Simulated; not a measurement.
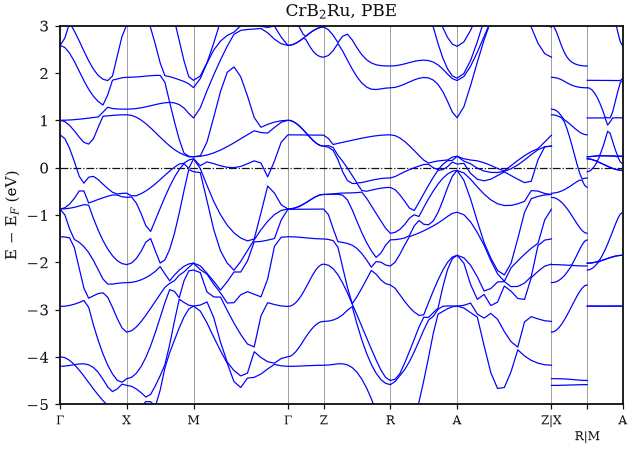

Band structure. Energies are counted from the Fermi level.

Which Bravais lattice do the labels of the path belong to?

Answer. A primitive tetragonal lattice: the path Γ–X–M–Γ–Z–R–A–Z|X–R|M–A runs through the special points of its Brillouin zone.

The material is CrB2Ru, space group P4/mmm, 4 atoms in the cell; a = 2.91 Å, b = 2.91 Å, c = 5.44 Å, α = 90.00°, β = 90.00°, γ = 90.00°.

DFT PBE, scalar-relativistic, plane waves, PAW, no spin polarisation, 16×16×10 k mesh, 420 eV cutoff, Gaussian smearing of 0.1 eV.

Metal, semiconductor or insulator?

Answer. A metal: bands cross the Fermi level along this path.

On which lines of the path do bands cross the Fermi level?

Answer. Bands cross the Fermi level on Γ–X, X–M, M–Γ, Z–R, R–A, A–Z, X–R and M–A, and not on Γ–Z.

Which levels at Z lie nearest to the Fermi level?

Answer. At Z the nearest levels lie 0.56 eV below and 0.46 eV above the Fermi level.

The run has no spin polarisation, so a magnetic state may lie lower. The structure is an invented one, so it need not be a known or stable phase.

Run time: the PBE single point behind this (4 atoms in its input) needed 75 s (wall time) on one thread of Arm Neoverse V2, with a peak memory of 0.62 GiB. Launch command: `dft run input.yaml --threads 1 --pin off --max-ram 2560MiB --backend cpu --events-out ev --progress --plain --runs-dir out`. The host was shared, and the program was a development build.
